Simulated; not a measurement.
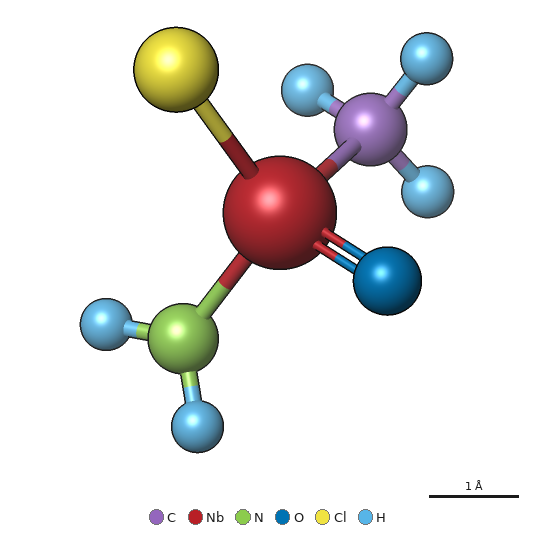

Ball-and-stick drawing of a structure.

The species is neutral and a spin singlet. The computed structure is the end point of a PBE0-D4/def2-TZVP optimisation.

Question: Count the atoms of each element.

Answer: CH₅ClNNbO, 10 atoms: 1 carbon, 5 hydrogen, 1 chlorine, 1 nitrogen, 1 niobium and 1 oxygen.

Question: How many sets of symmetry-equivalent atoms are there?

Answer: 10: 1 C, 1 Nb, 1 N, 1 O, 1 Cl, 1 H, 1 H, 1 H, 1 H, 1 H.

Question: Write the SMILES.

Answer: [CH3][Nb@@]([NH2])(=[O])[Cl]

Question: Give the symmetry (Schoenflies symbol).

Answer: C1.

Question: Count the bonded pairs by element.

Answer: 3 C–H, 2 N–H, 1 C–Nb, 1 N–Nb, 1 Nb–O, 1 Cl–Nb.

The parts below concern this one geometry. Atoms keep their numbers from picture to picture.

### Shape

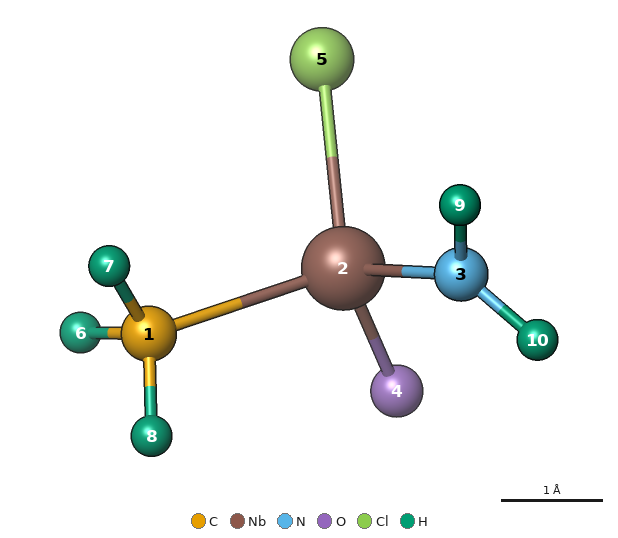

Numbered structure.

Question: How are the neighbours of atom 3 arranged?

Answer: N3 has 3 neighbours (Nb2 at 1.95, H9 at 1.01, H10 at 1.01 Å); the arrangement is trigonal planar.

Question: Describe the coordination of atom 1.

Answer: C1 has 4 neighbours (Nb2 at 2.15, H6 at 1.10, H7 at 1.09, H8 at 1.09 Å); the arrangement is tetrahedral.

Question: What is the geometry at Nb2?

Answer: Nb2 has 4 neighbours (C1 at 2.15, N3 at 1.95, O4 at 1.69, Cl5 at 2.32 Å); the arrangement is tetrahedral.

### Vibrations

Harmonic vibrations computed with RKS PBE0-D4/def2-TZVP, core potentials on Nb at a stationary point of the same level.

Question: List the wavenumbers.

Answer: 24 modes: 118, 120, 140, 165, 201, 229, 387, 423, 524, 526, 579, 589, 620, 716, 1049, 1186, 1411, 1418, 1541, 3025, 3111, 3135, 3560, 3663 cm⁻¹.

### Dipole moment

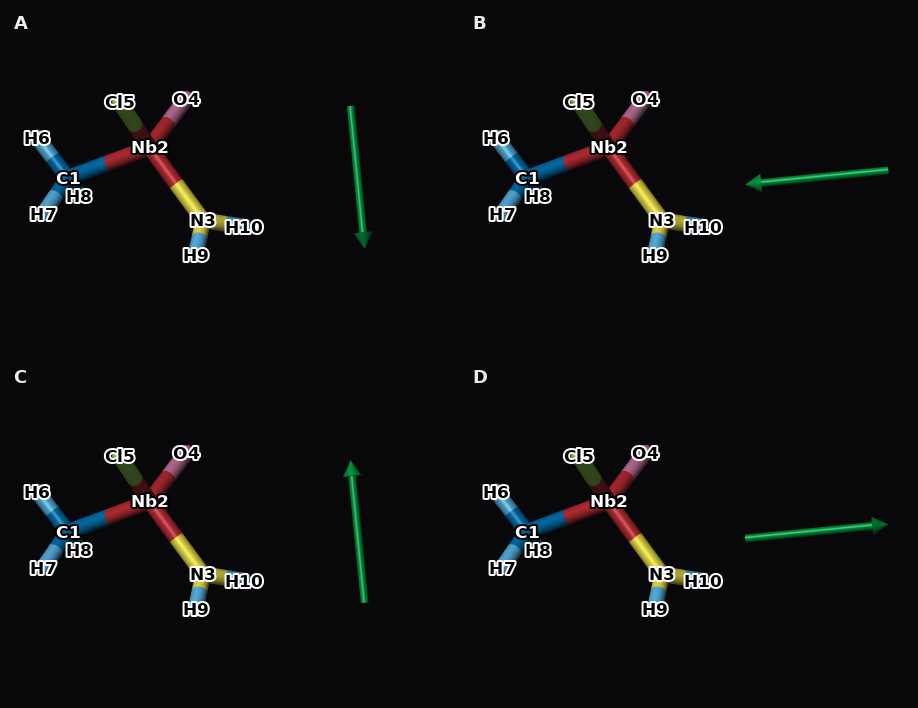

The same molecule four times, each with an arrow. Properties computed with RKS PBE0-D4/def2-TZVP, core potentials on Nb.

Question: Which arrow points along the dipole moment, from the negative to the positive end?

Answer: A. The dipole moment is 3.48 D; it points from the side of O4 to the side of H9 (the outermost atoms at the two ends).

### Charges

The questions are on Mulliken charges. Method: RKS B3LYP-D4/def2-TZVPP, core potentials on Nb.

List the Mulliken charges.

```csv
atom,value (e)
C1,−0.49
Nb2,1.23
N3,−0.54
O4,−0.50
Cl5,−0.35
H6,0.11
H7,0.10
H8,0.11
H9,0.15
H10,0.17
```

Mulliken values depend strongly on the basis set and can even reverse the polarity of a bond.

Wall time of the runs with 10 atoms in the input: B3LYP-D4/def2-TZVPP single point, 3 s; PBE0-D4/def2-TZVP relaxation, 18 s; PBE0-D4/def2-TZVP vibrational analysis, 89 s. They ran on 4 threads of Intel Xeon 6975P-C. Launch command: `dft run in.yaml --threads 4 --pin off --events-out ev --progress --plain --max-ram 10444MiB`. The times give a sense of scale, and aren't a controlled comparison. The hosts were shared with other jobs. The program was a development build.
